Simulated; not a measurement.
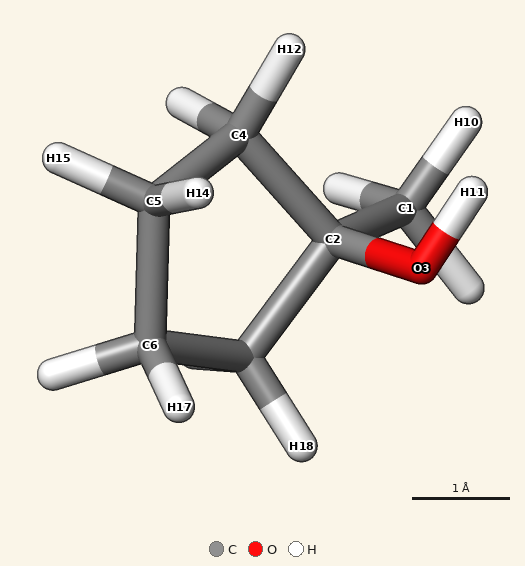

Figure 1. The structure (stick view, seen at a tilt; atoms are numbered from 1 in the order of the input). Bond lengths as drawn: C–C 1.51 to 1.55 Å, C–H 1.09 to 1.10 Å, C–O 1.43 Å and H–O 0.96 Å.

**Run report: C$_{6}$H$_{12}$O (charge −1), single-point calculation**

System: C$_{6}$H$_{12}$O, charge −1, multiplicity 3.
Method: UKS rPW86-PBE-d3bj/x2c-TZVPPall.

The geometry comes from this level: PBE0-D4/def2-TZVP.

## Input file
```yaml
crystal:
  periodic: [false, false, false]
  atoms:
    - {symbol: C, position_ang: [0.712578, -1.487365, -1.314893]}
    - {symbol: C, position_ang: [0.373911, -0.564197, -0.162652]}
    - {symbol: O, position_ang: [1.100834, -0.947049, 1.005036]}
    - {symbol: C, position_ang: [0.604169, 0.917918, -0.455579]}
    - {symbol: C, position_ang: [-0.140832, 1.642451, 0.665149]}
    - {symbol: C, position_ang: [-1.310131, 0.707231, 1.047456]}
    - {symbol: C, position_ang: [-1.094206, -0.583984, 0.245443]}
    - {symbol: H, position_ang: [0.140524, -1.229561, -2.209236]}
    - {symbol: H, position_ang: [0.494083, -2.523399, -1.047612]}
    - {symbol: H, position_ang: [1.775526, -1.419835, -1.567804]}
    - {symbol: H, position_ang: [2.038025, -0.839295, 0.819943]}
    - {symbol: H, position_ang: [1.668556, 1.168144, -0.505086]}
    - {symbol: H, position_ang: [0.170025, 1.158044, -1.431758]}
    - {symbol: H, position_ang: [0.520731, 1.781064, 1.521774]}
    - {symbol: H, position_ang: [-0.479971, 2.633597, 0.358173]}
    - {symbol: H, position_ang: [-2.279688, 1.155090, 0.820191]}
    - {symbol: H, position_ang: [-1.299673, 0.503159, 2.118865]}
    - {symbol: H, position_ang: [-1.328447, -1.488964, 0.808829]}
    - {symbol: H, position_ang: [-1.707914, -0.587251, -0.659642]}
basis:
  gaussian: {orbitals: x2c-TZVPPall}
total_charge: -1
magnetization: {spin_polarized: true, initial_magnetization: 2}
hamiltonian: {xc: {name: rPW86-PBE}, dispersion: d3bj}
accuracy: high
output: {forces: true}
```

Run as:
```bash
dft run in.yaml --threads 2 --pin off --events-out ev --progress --plain --max-ram 32768MiB --backend cuda --devices 0, --max-vram 18GiB
```

## The program's output
```
Error: a molecule whose nuclei and cores have a total charge of 56 cannot have a net charge of -1 together with 2 unpaired electrons
```

## What the run reported

| quantity | value |
| --- | --- |
| outcome | refused by the program |
| hardware | 2 CPU threads, shared host |

## What went wrong

The input was spoiled on purpose: the charge and multiplicity don't fit the number of electrons. The program refused the input: “a molecule whose nuclei and cores have a total charge of 56 cannot have a net charge of -1 together with 2 unpaired electrons”

Run time: the run behind this (19 atoms in its input) lasted 0.16 s of wall time on one NVIDIA H100 GPU, with 2 threads of AMD EPYC 7R13. The machine and GPU were shared, and the program was a development build.
